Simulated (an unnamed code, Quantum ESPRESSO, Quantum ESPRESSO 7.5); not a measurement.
# Work function of V(100), 5 layers, one monolayer of Sn on bridge sites

Wanted: work functions and the surface dipole of V(100), 5 layers, one monolayer of Sn on bridge sites at several levels, with their cost.

Calculated with Quantum ESPRESSO 7.5; plane-wave DFT, PBE, GBRV ultrasoft pseudopotentials (geometry and cross-check by the unnamed code with PAW datasets; geometry under PBE).

### Step 1. The starting structure

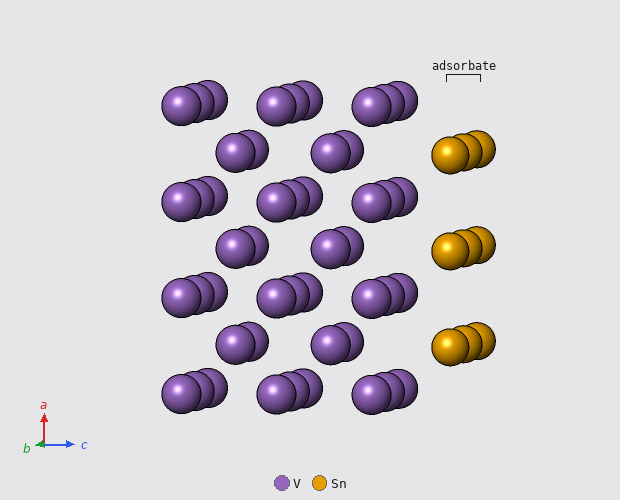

The cell as given, from the side, with the c axis across the page (vanadium purple, tin orange). 3×2×1 cells are drawn. Some periodic images of atoms are drawn too.

The cell holds 6 atoms: 5 V and 1 Sn. Its edges and angles: a = 3.020 Å, b = 3.020 Å, c = 25.040 Å, α = 90.0°, β = 90.0°, γ = 90.0°. It derives from V. Vacuum lies along c.

This run has no spin polarisation, although V can carry a moment. A spin-polarised state was not tried and may lie lower.

### Step 2. Geometry from the unnamed code

The geometry comes first, from a plane-wave PAW code, so that the later runs on this slab share one structure.

Input file input.yaml:

```yaml
crystal:
  lattice:
    - [3.02, 0.0, 0.0]
    - [0.0, 3.02, 0.0]
    - [0.0, 0.0, 25.04]
  atoms:
    - { symbol: V, position: [0.0, 0.0, 0.3314696486] }
    - { symbol: V, position: [0.5, 0.5, 0.3917731629] }
    - { symbol: V, position: [0.0, 0.0, 0.4520766773] }
    - { symbol: V, position: [0.5, 0.5, 0.5123801917] }
    - { symbol: V, position: [0.0, 0.0, 0.5726837061] }
    - { symbol: Sn, position: [0.5, 0.0, 0.6724944046] }
kpoints:
  mp_grid: { grid: [8, 8, 1] }
hamiltonian:
  xc: pbe
scf:
  occupations: { method: fermi_dirac, width: 0.1 }
  convergence: { dr2_threshold: 1.0e-08 }
efield:
  axis: 3
  dipole_correction: true
  ramp_position: 0.97
  ramp_width: 0.04
relax:
  f_tol: 0.01
  constraints: [{ sites: [0, 1, 2] }]
output:
  write_potential: true
  write_density: true
  volumetric_format: npy
```

The run is started by

```
> dft run input.yaml --threads 4 --pin off --max-ram 8192MiB --backend cpu --events-out ev --progress --plain --runs-dir out
```

Numbers of over 12 decimals in the logs are rounded to 6 here.

What it wrote:

```text
Engine: dft, aarch64-unknown-linux-gnu
Pseudopotentials: kind: paw
Pseudopotential: V, paw, valence charge 13, recommended cutoff 420 eV (normal), V.paw
Pseudopotential: Sn, paw, valence charge 14, recommended cutoff 420 eV (normal), Sn.paw
Functional definition: PBE
  parameter kappa = 0.804
  parameter beta = 0.066725
  exchange = pbe_x(kappa = kappa, mu = beta*pi^2/3)
  correlation = pbe_c(beta = beta)
Crystal: 6 atoms, lattice volume = 228.375 Å³
Basis set: ecut = 420 eV, 4403 PW (Γ), exchange–correlation on 48×48×360 points (8 copies of the dense FFT grid, shifted against one another)
Bands: 48, of which v1, the nominal top of the filled ones, is band 40 counted from 1 (39 counted from 0)
Symmetry: 4 space group operations
Space group: Pmm2 (ITA 25), of the structure as read, at distance tolerance 6.1e-5 Å
k-points: 25 of 64
Non-local potential: V, projectors of the file, l = 0: 3, l = 1: 2, l = 2: 3, l = 3: 1
Non-local potential: Sn, projectors of the file, l = 0: 2, l = 1: 2, l = 2: 2, l = 3: 2
PAW form: soft (Blöchl's): semilocal exchange-correlation on the pseudo side does not see the compensation charge
PAW one-centre angular grid: V, 590 points (default); XC on 64 Gauss nodes
PAW one-centre angular grid: Sn, 590 points (default); XC on 64 Gauss nodes
Initial density: superposition of atomic densities (neutral atoms: chi_scale 0, normalization atom), corrected by the library's trained network
Initial wavefunctions: pseudopotential atomic-orbital guess
Functional: x = pbe(κ = 0.804, μ = 0.219515), c = pbe(β = 0.066725)
SCF iter   1: F=—  HF=-20583.918149 eV  |F-HF|=—  |Δ(HF+E_count)|=         —  Δρ=8.63e-3  dr2=8.82e-1  ethr=1.77e-3  p=-0.047 e·Å  D=-3.72e-2 V/Å  ΔV_dip=0.93 eV  dr2_dipole=1.87e-1  V_vac-E_F(+/−)=4.83/3.90 eV  ⟨swp⟩=7.6  Hψ=4857  notcnv=0
efield: sawtooth ramp at fractional position 0.9700 (set: `efield.ramp_position`, or a place that a band, a saddle search or an elastic batch's reference lends), width 0.0400; the density the first Hamiltonian is built on has a dipole p = -0.047 e·Å; the dipole correction subtracts the counter field D = -3.72e-2 V/Å, which shifts the + side's vacuum level by +0.93 eV against the − side's; the planar-averaged density in the ramp window peaks in size at 2.9e-5 e/Å³
preconditioner: auto → LDOS  [metal: Δε(μ)=0.009 eV  Ē_g=7.893 eV  σ=0.100 eV  W_gap=0.02  n_scr=46 (ndim 8)  ℏωp=15.3 eV  f_vac=0.515  D(μ)=9.86/eV (n_scr^D=82)  β→1.0]
SCF iter   2: F=—  HF=-20583.890812 eV  |F-HF|=—  |Δ(HF+E_count)|=   2.73e-2  Δρ=4.80e-3  dr2=9.09e-2  ethr=1.12e-3  p=-0.039 e·Å  D=-3.06e-2 V/Å  ΔV_dip=0.77 eV  dr2_dipole=9.37e-3  V_vac-E_F(+/−)=4.53/3.77 eV  ⟨swp⟩=2.0  Hψ=1534  notcnv=0
SCF iter   3: F=—  HF=-20583.883757 eV  |F-HF|=—  |Δ(HF+E_count)|=   7.06e-3  Δρ=2.04e-3  dr2=1.44e-2  ethr=1.15e-4  p=-0.037 e·Å  D=-2.93e-2 V/Å  ΔV_dip=0.73 eV  dr2_dipole=1.16e-3  V_vac-E_F(+/−)=4.53/3.80 eV  ⟨swp⟩=2.2  Hψ=1881  notcnv=0
SCF iter   4: F=—  HF=-20583.882541 eV  |F-HF|=—  |Δ(HF+E_count)|=   1.22e-3  Δρ=3.76e-4  dr2=1.02e-3  ethr=1.83e-5  p=-0.035 e·Å  D=-2.77e-2 V/Å  ΔV_dip=0.69 eV  dr2_dipole=6.39e-5  V_vac-E_F(+/−)=4.51/3.81 eV  ⟨swp⟩=2.2  Hψ=1499  notcnv=0
SCF iter   5: F=—  HF=-20583.882591 eV  |F-HF|=—  |Δ(HF+E_count)|=   5.00e-5  Δρ=9.74e-5  dr2=6.66e-5  ethr=1.29e-6  p=-0.034 e·Å  D=-2.70e-2 V/Å  ΔV_dip=0.68 eV  dr2_dipole=1.61e-5  V_vac-E_F(+/−)=4.50/3.82 eV  ⟨swp⟩=2.0  Hψ=1538  notcnv=0
SCF iter   6: F=—  HF=-20583.882630 eV  |F-HF|=—  |Δ(HF+E_count)|=   3.90e-5  Δρ=5.24e-5  dr2=9.61e-6  ethr=8.43e-8  p=-0.033 e·Å  D=-2.64e-2 V/Å  ΔV_dip=0.66 eV  dr2_dipole=7.38e-7  V_vac-E_F(+/−)=4.49/3.83 eV  ⟨swp⟩=2.4  Hψ=1778  notcnv=0
SCF iter   7: F=—  HF=-20583.882653 eV  |F-HF|=—  |Δ(HF+E_count)|=   2.23e-5  Δρ=2.13e-5  dr2=2.76e-6  ethr=1.22e-8  p=-0.033 e·Å  D=-2.62e-2 V/Å  ΔV_dip=0.66 eV  dr2_dipole=4.14e-7  V_vac-E_F(+/−)=4.49/3.84 eV  ⟨swp⟩=2.4  Hψ=1963  notcnv=0
SCF iter   8: F=—  HF=-20583.882653 eV  |F-HF|=—  |Δ(HF+E_count)|=   3.89e-8  Δρ=1.31e-5  dr2=6.28e-7  ethr=3.49e-9  p=-0.033 e·Å  D=-2.61e-2 V/Å  ΔV_dip=0.65 eV  dr2_dipole=2.74e-8  V_vac-E_F(+/−)=4.49/3.84 eV  ⟨swp⟩=2.0  Hψ=1585  notcnv=0
SCF iter   9: F=—  HF=-20583.882653 eV  |F-HF|=—  |Δ(HF+E_count)|=   3.94e-8  Δρ=4.07e-6  dr2=6.69e-8  ethr=7.95e-10  p=-0.033 e·Å  D=-2.60e-2 V/Å  ΔV_dip=0.65 eV  dr2_dipole=6.21e-9  V_vac-E_F(+/−)=4.49/3.84 eV  ⟨swp⟩=2.2  Hψ=1590  notcnv=0
SCF iter  10: F=—  HF=-20583.882653 eV  |F-HF|=—  |Δ(HF+E_count)|=   2.50e-8  Δρ=1.25e-6  dr2=1.13e-8  ethr=1.27e-11  p=-0.033 e·Å  D=-2.60e-2 V/Å  ΔV_dip=0.65 eV  dr2_dipole=4.12e-9  V_vac-E_F(+/−)=4.49/3.84 eV  ⟨swp⟩=10.6  Hψ=8278  notcnv=0
SCF iter  11: F=-20583.882653 eV  HF=-20583.882653 eV  |F-HF|=6.15e-10  |Δ(HF+E_count)|=   8.96e-9  Δρ=4.54e-7  dr2=7.34e-10  ethr=1.27e-11  p=-0.033 e·Å  D=-2.60e-2 V/Å  ΔV_dip=0.65 eV  dr2_dipole=4.64e-11  V_vac-E_F(+/−)=4.49/3.84 eV  ⟨swp⟩=9.6  Hψ=7097  notcnv=0
SCF 1 converged in 11 iterations: F = -20583.882653 eV  dr2 = 7.34e-10
  greatest PAW one-centre occupation: 1.000 electrons in one spin orbital (limit 2), on the V atom at site 3 (counted from 0), in its partial waves of l = 0
relax step   1: F+E_penalty+E_count = -20583.88265276 eV  Δ(F+E_penalty+E_count) = +0.000e0 eV  max|allowed force component| = 7.591e-1 eV/Å  Δτ_max = 0.0000 Å  (11 SCF iters, accepted)
Initial density: handed on by an earlier stage of this run
Initial wavefunctions: those handed on with the density
SCF iter   1: F=—  HF=-20584.045928 eV  |F-HF|=—  |Δ(HF+E_count)|=         —  Δρ=1.67e-2  dr2=2.61e0  ethr=3.10e-3  p=-0.033 e·Å  D=-2.60e-2 V/Å  ΔV_dip=0.65 eV  dr2_dipole=3.46e-3  V_vac-E_F(+/−)=4.55/3.90 eV  ⟨swp⟩=4.1  Hψ=2901  notcnv=0
efield: sawtooth ramp at fractional position 0.9700 (set: `efield.ramp_position`, or a place that a band, a saddle search or an elastic batch's reference lends), width 0.0400; the density the first Hamiltonian is built on has a dipole p = -0.033 e·Å; the dipole correction subtracts the counter field D = -2.60e-2 V/Å, which shifts the + side's vacuum level by +0.65 eV against the − side's; the planar-averaged density in the ramp window peaks in size at 4.7e-6 e/Å³
preconditioner: auto → LDOS  [metal: Δε(μ)=0.007 eV  Ē_g=7.931 eV  σ=0.100 eV  W_gap=0.02  n_scr=46 (ndim 8)  ℏωp=15.3 eV  f_vac=0.517  D(μ)=8.71/eV (n_scr^D=72)  β→1.0]
SCF iter   2: F=—  HF=-20583.952956 eV  |F-HF|=—  |Δ(HF+E_count)|=   9.30e-2  Δρ=5.98e-3  dr2=1.17e-1  ethr=3.10e-3  p=-0.034 e·Å  D=-2.72e-2 V/Å  ΔV_dip=0.68 eV  dr2_dipole=7.53e-4  V_vac-E_F(+/−)=4.53/3.85 eV  ⟨swp⟩=1.8  Hψ=1456  notcnv=0
[...]
SCF iter   4: F=—  HF=-20583.956054 eV  |F-HF|=—  |Δ(HF+E_count)|=   7.61e-4  Δρ=4.08e-4  dr2=1.01e-3  ethr=2.07e-5  p=-0.031 e·Å  D=-2.43e-2 V/Å  ΔV_dip=0.61 eV  dr2_dipole=3.57e-5  V_vac-E_F(+/−)=4.45/3.84 eV  ⟨swp⟩=2.0  Hψ=1449  notcnv=0
SCF iter   5: F=—  HF=-20583.955998 eV  |F-HF|=—  |Δ(HF+E_count)|=   5.60e-5  Δρ=7.24e-5  dr2=2.90e-5  ethr=1.28e-6  p=-0.031 e·Å  D=-2.43e-2 V/Å  ΔV_dip=0.61 eV  dr2_dipole=3.81e-6  V_vac-E_F(+/−)=4.45/3.84 eV  ⟨swp⟩=2.0  Hψ=1597  notcnv=0
SCF iter   6: F=—  HF=-20583.956018 eV  |F-HF|=—  |Δ(HF+E_count)|=   2.02e-5  Δρ=3.74e-5  dr2=7.58e-6  ethr=3.67e-8  p=-0.031 e·Å  D=-2.43e-2 V/Å  ΔV_dip=0.61 eV  dr2_dipole=9.93e-7  V_vac-E_F(+/−)=4.45/3.84 eV  ⟨swp⟩=2.1  Hψ=1767  notcnv=0
SCF iter   7: F=—  HF=-20583.956053 eV  |F-HF|=—  |Δ(HF+E_count)|=   3.49e-5  Δρ=1.67e-5  dr2=1.50e-6  ethr=9.59e-9  p=-0.031 e·Å  D=-2.43e-2 V/Å  ΔV_dip=0.61 eV  dr2_dipole=1.65e-7  V_vac-E_F(+/−)=4.45/3.84 eV  ⟨swp⟩=2.0  Hψ=1472  notcnv=0
SCF iter   8: F=—  HF=-20583.956053 eV  |F-HF|=—  |Δ(HF+E_count)|=   4.94e-7  Δρ=3.19e-6  dr2=8.46e-8  ethr=1.89e-9  p=-0.031 e·Å  D=-2.43e-2 V/Å  ΔV_dip=0.61 eV  dr2_dipole=4.65e-9  V_vac-E_F(+/−)=4.45/3.84 eV  ⟨swp⟩=2.0  Hψ=1428  notcnv=0
SCF iter   9: F=-20583.956053 eV  HF=-20583.956053 eV  |F-HF|=1.56e-8  |Δ(HF+E_count)|=   2.25e-8  Δρ=1.06e-6  dr2=3.62e-9  ethr=1.27e-11  p=-0.031 e·Å  D=-2.43e-2 V/Å  ΔV_dip=0.61 eV  dr2_dipole=1.03e-10  V_vac-E_F(+/−)=4.45/3.84 eV  ⟨swp⟩=10.8  Hψ=8436  notcnv=0
SCF 3 converged in 9 iterations: F = -20583.956053 eV  dr2 = 3.62e-9
relax step   3: F+E_penalty+E_count = -20583.95605330 eV  Δ(F+E_penalty+E_count) = -1.044e-2 eV  max|allowed force component| = 3.270e-2 eV/Å  Δτ_max = 0.0393 Å  (9 SCF iters, accepted)
SCF iter   1: F=—  HF=-20583.956236 eV  |F-HF|=—  |Δ(HF+E_count)|=         —  Δρ=6.47e-4  dr2=4.21e-3  ethr=1.63e-4  p=-0.031 e·Å  D=-2.43e-2 V/Å  ΔV_dip=0.61 eV  dr2_dipole=2.51e-4  V_vac-E_F(+/−)=4.45/3.84 eV  ⟨swp⟩=1.4  Hψ=1620  notcnv=0
efield: sawtooth ramp at fractional position 0.9700 (set: `efield.ramp_position`, or a place that a band, a saddle search or an elastic batch's reference lends), width 0.0400; the density the first Hamiltonian is built on has a dipole p = -0.031 e·Å; the dipole correction subtracts the counter field D = -2.43e-2 V/Å, which shifts the + side's vacuum level by +0.61 eV against the − side's; the planar-averaged density in the ramp window peaks in size at 4.6e-6 e/Å³
preconditioner: auto → LDOS  [metal: Δε(μ)=0.004 eV  Ē_g=7.985 eV  σ=0.100 eV  W_gap=0.01  n_scr=46 (ndim 8)  ℏωp=15.3 eV  f_vac=0.519  D(μ)=8.75/eV (n_scr^D=72)  β→1.0]
SCF iter   2: F=—  HF=-20583.956094 eV  |F-HF|=—  |Δ(HF+E_count)|=   1.42e-4  Δρ=2.84e-4  dr2=2.91e-4  ethr=5.33e-6  p=-0.031 e·Å  D=-2.43e-2 V/Å  ΔV_dip=0.61 eV  dr2_dipole=4.85e-7  V_vac-E_F(+/−)=4.45/3.84 eV  ⟨swp⟩=1.4  Hψ=1437  notcnv=0
SCF iter   3: F=—  HF=-20583.956100 eV  |F-HF|=—  |Δ(HF+E_count)|=   6.68e-6  Δρ=1.63e-4  dr2=1.07e-4  ethr=3.68e-7  p=-0.031 e·Å  D=-2.44e-2 V/Å  ΔV_dip=0.61 eV  dr2_dipole=6.64e-7  V_vac-E_F(+/−)=4.45/3.84 eV  ⟨swp⟩=2.1  Hψ=1585  notcnv=0
SCF iter   4: F=—  HF=-20583.956096 eV  |F-HF|=—  |Δ(HF+E_count)|=   4.58e-6  Δρ=4.04e-5  dr2=9.74e-6  ethr=1.35e-7  p=-0.031 e·Å  D=-2.44e-2 V/Å  ΔV_dip=0.61 eV  dr2_dipole=4.82e-8  V_vac-E_F(+/−)=4.45/3.84 eV  ⟨swp⟩=2.0  Hψ=1396  notcnv=0
SCF iter   5: F=—  HF=-20583.956142 eV  |F-HF|=—  |Δ(HF+E_count)|=   4.59e-5  Δρ=1.33e-5  dr2=9.94e-7  ethr=1.23e-8  p=-0.031 e·Å  D=-2.44e-2 V/Å  ΔV_dip=0.61 eV  dr2_dipole=2.35e-8  V_vac-E_F(+/−)=4.45/3.84 eV  ⟨swp⟩=2.0  Hψ=1651  notcnv=0
SCF iter   6: F=—  HF=-20583.956142 eV  |F-HF|=—  |Δ(HF+E_count)|=   5.20e-8  Δρ=3.26e-6  dr2=6.61e-8  ethr=1.26e-9  p=-0.031 e·Å  D=-2.44e-2 V/Å  ΔV_dip=0.61 eV  dr2_dipole=7.36e-9  V_vac-E_F(+/−)=4.45/3.84 eV  ⟨swp⟩=2.0  Hψ=1616  notcnv=0
SCF iter   7: F=-20583.956142 eV  HF=-20583.956142 eV  |F-HF|=3.09e-9  |Δ(HF+E_count)|=   1.77e-8  Δρ=1.21e-6  dr2=7.43e-9  ethr=1.27e-11  p=-0.031 e·Å  D=-2.44e-2 V/Å  ΔV_dip=0.61 eV  dr2_dipole=1.92e-9  V_vac-E_F(+/−)=4.45/3.84 eV  ⟨swp⟩=10.9  Hψ=8435  notcnv=0
SCF 4 converged in 7 iterations: F = -20583.956142 eV  dr2 = 7.43e-9
relax step   4: F+E_penalty+E_count = -20583.95614176 eV  Δ(F+E_penalty+E_count) = -8.846e-5 eV  max|allowed force component| = 2.626e-3 eV/Å  Δτ_max = 0.0058 Å  (7 SCF iters, accepted)
NSCF: frozen V_eff on 25 k-points
the band table was solved once a step of the walk had ended and its energy, with any forces and stress, was formed, with the checks that follow a solve (5241 applications of the Hamiltonian). They found nothing against the state; the energy, forces and stress were not computed again (output.eigenvalues in the input reference)
WARN: The output density's exchange-correlation potential varies sharply where the density is thin. Do not read a vacuum level from v_tot or v_xc, or from such a field of the output density. On a cell that repeats whose density bears no net charge and no dipole along the vacuum's axis use v_es (v_loc + v_h of the components); under efield.dipole_correction with no amplitude use v_es + v_field, which holds any externa [...]
SCF converged after 7 iterations
Free energy (F): -20583.956142 eV
Harris-Foulkes:  -20583.956142 eV  (|F-HF|=3.09e-9)
Internal energy: -20583.667572 eV  (E = F + TS)
E sigma→0 (E₀):  -20583.811857 eV
Entropy (-TS):   -0.288570 eV (-48.095 meV/atom)
Fermi energy:    3.871921 eV
Dipole field:    D = -0.024424 V/Å  (p = -0.030824 e·Å, saw-weighted, corrected)
Work function:   Φ+ = 4.4535 eV   Φ− = 3.8419 eV
Levels:          The Fermi level and band energies are counted from a zero that moves with the ramp; work functions are not
--- Per-component energies (eV) ---
  E_band       = -1731.580674
  E_kinetic    = 1860.345723
  E_local      = -102322.775324  (includes V_loc(G=0)·N_el)
  E_nonlocal   = -257.019510
  E_hartree    = 50624.883463
  E_xc         = -1030.316041
  E_vxc        = -916.800088  (∫ρ·V_xc dr)
  E_paw        = -9700.620422  (= ΣΔE_a)
  E_vpaw       = -1345.050114  (= ΣTr[D̂ρ^β])
  E_aug_tail   = 0.001337  (compensation charges beyond the density's cutoff)
  E_efield     = 0.000376  (sawtooth field / dipole correction)
  E_vefield    = -0.058197  (∫n·V_field dr)
  E_ewald      = 40241.832826
  E_smearing   = -0.288570  (= −TS)
  E_closure    = -0.000000  (closes the sum)
  Σ components = -20583.956142   (vs F -20583.956142, Δ=0.00e0)
--- Forces (eV/Å), atoms counted from 1 ---
  atom   1  V      0.00000000     0.00000000     1.22952210
  atom   2  V      0.00000000     0.00000000    -0.99768155
  atom   3  V      0.00000000     0.00000000    -0.22882309
  atom   4  V      0.00000000     0.00000000    -0.00128844
  atom   5  V      0.00000000     0.00000000    -0.00262566
  atom   6  Sn     0.00000000     0.00000000     0.00091300
  max |Σ_I F_I| component: 1.64e-5 eV/Å
--- Band table (eV; the first three rows and the last of 25) ---
  k-point 0: bands = [... 36 lower, 4.1047, 4.1048, 4.1715, 4.2725, 4.2843, 4.5329, 4.5530, 4.6388, ... 4 higher]
  k-point 1: bands = [... 36 lower, 3.7700, 3.8788, 4.0113, 4.2304, 4.3166, 4.3676, 4.4632, 5.0351, ... 4 higher]
  k-point 2: bands = [... 36 lower, 3.4004, 3.6457, 3.8487, 3.8843, 4.0884, 4.2200, 4.8993, 4.9394, ... 4 higher]
  k-point 24: bands = [... 36 lower, 2.8693, 2.9828, 3.4121, 3.6699, 3.7723, 5.3555, 5.3704, 5.4199, ... 4 higher]
--- Relaxed structure (4 steps of the walk, 4 accepted, 0 SCFs on fresh bases) ---
  F+E_penalty+E_count = -20583.95614176 eV   max|allowed force component| = 2.626e-3 eV/Å
  atoms:
    - { symbol: V, position: [0.0, 0.0, 0.331470] }
    - { symbol: V, position: [0.500000, 0.500000, 0.391773] }
    - { symbol: V, position: [0.0, 0.0, 0.452077] }
    - { symbol: V, position: [0.500000, 0.500000, 0.512139] }
    - { symbol: V, position: [0.0, 0.0, 0.565113] }
    - { symbol: Sn, position: [0.500000, 0.0, 0.666441] }
```

Run time: 25 s. Hardware: 4 threads of Arm Neoverse V2, shared host; peak memory 0.66 GiB; 98 s of CPU time.

The steps of the relaxation:

```csv
step,energy less that of the first step (eV),largest force component (eV/Å)
1,0.0000,0.7591
2,-0.0630,0.3624
3,-0.0734,0.0327
4,-0.0735,0.0026
```

Forces are held to the 4 operations that the run works with; a distortion that breaks them can't arise in this run.

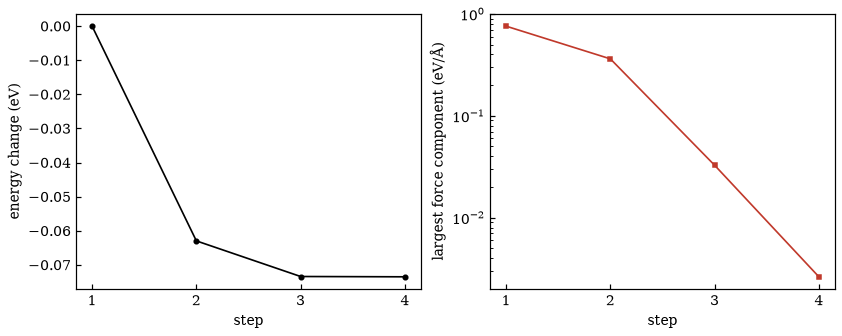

Energy and largest force along the relaxation.

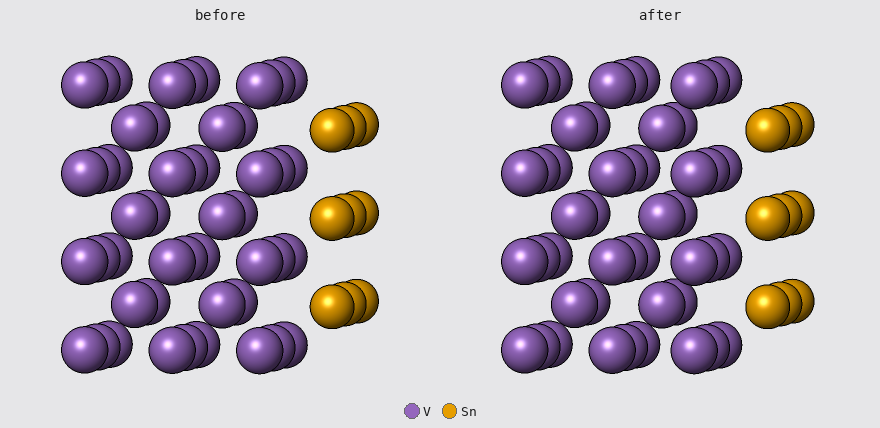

Before and after, at one scale.

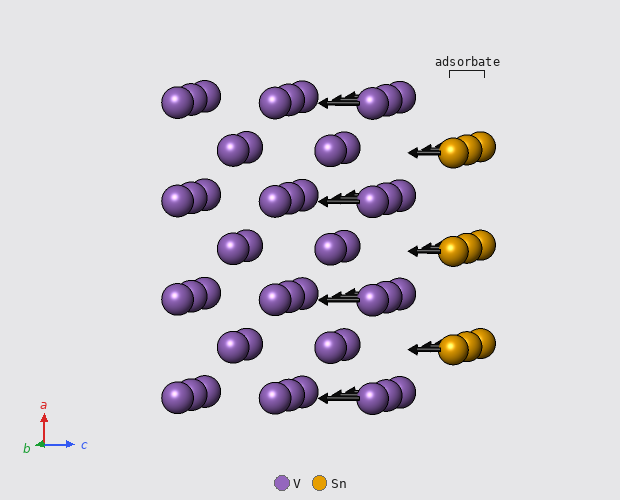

Displacements in the relaxation, exaggerated; the longest in the cell stands for 0.19 Å. 3×2×1 cells are drawn. Some periodic images of atoms are drawn too.

The atoms that moved most (Å):

```csv
atom,dx,dy,dz,length
V5,0.000,0.000,-0.190,0.190
Sn6,0.000,0.000,-0.152,0.152
V4,0.000,0.000,-0.006,0.006
```

The relaxation lowers the energy by 12 meV an atom. Held were the atoms numbered 1, 2 and 3; the forces quoted are those on the free ones.

Read from the output:

* free energy: -20583.9561 eV
* energy at zero smearing: -20583.8119 eV
* smearing term TS: 0.2886 eV
* Fermi energy: 3.872 eV
* symmetry operations: 4
* work function of the upper face: 4.453 eV
* work function of the lower face: 3.842 eV
* dipole along the normal: -0.03082 e·Å

(Continued in part 2 of 6.)

[Logs are printed without paths, hosts, clocks, repeated set-up lines and the standing remarks that a program may print on its own settings, such as how far it seeks lower states.]

[Hosts, paths, dates, database ids (printed as entryN), source tags and the programs' standing remarks are cut or masked in the printed files.]

[Maps of the electrostatic potential energy from the unnamed code leave out the sawtooth potential of an applied field or a dipole correction, so their vacuum need not be flat; planar profiles and work functions include it.]
